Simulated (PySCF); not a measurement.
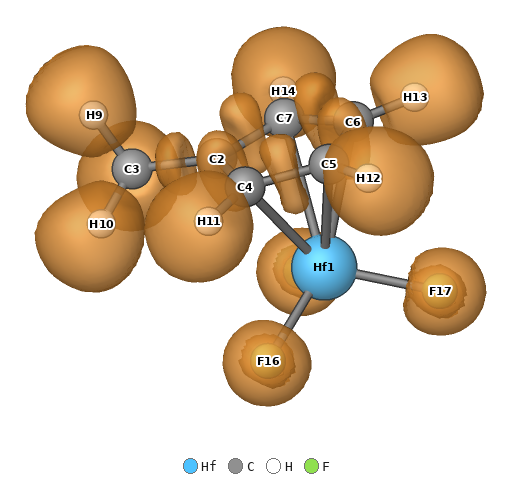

C6H7F3Hf (Hf(C5H4Me)F3). Isosurface of the electron localisation function at 0.8 (orange), seen at an oblique angle. Only the valence region is drawn (cores and ρ < 0.01 e/Å³ removed).

Geometry: PBE0-D3(BJ)/def2-SVP; core potentials replace the inner electrons of Hf.

Method: B3LYP/def2-SVPD, SCF density, gas phase, scalar-relativistic core potentials on the heavy atoms in PySCF 2.14.0.

```xyz
17

Hf   -0.2483   -0.5014   -1.5536
C     0.3336    0.5331    0.6699
C     1.2169    1.7400    0.7064
C    -1.0835    0.5221    0.5768
C    -1.5267   -0.8246    0.5745
C    -0.3852   -1.6578    0.6671
C     0.7579   -0.8228    0.7219
H     2.1872    1.5419    0.2284
H     1.4141    2.0419    1.7477
H     0.7512    2.5954    0.1963
H    -1.7198    1.4037    0.4984
H    -2.5605   -1.1617    0.4941
H    -0.3880   -2.7478    0.6697
H     1.7945   -1.1570    0.7728
F     1.5743   -0.4914   -2.1669
F    -1.0728    1.0241   -2.3851
F    -1.0735   -2.0384   -2.3581
```

Question: Describe the localisation domains.

Answer: The ELF exceeds this value in six regions between bonded C–C atoms (shared pairs), seven regions around hydrogen nuclei and three regions wrapped around F (the valence shell of each). Along the contacts the grid gives the following. C–C (1.42 Å): the ELF peaks at about 0.95 between the atoms, as expected for a covalent bond. Hf–F (1.92 Å): the ELF peaks at about 0.85 in the valence shell of F, 0.5 Å from its nucleus, and drops to about 0.20 between the two atoms.

Run time: the TDDFT B3LYP/def2-SVPD run behind this (17 atoms in its input) took 4 min of wall time on one thread of Intel Xeon at 2.5 GHz, with a peak memory of 1.4 GiB. The host was shared with other jobs.
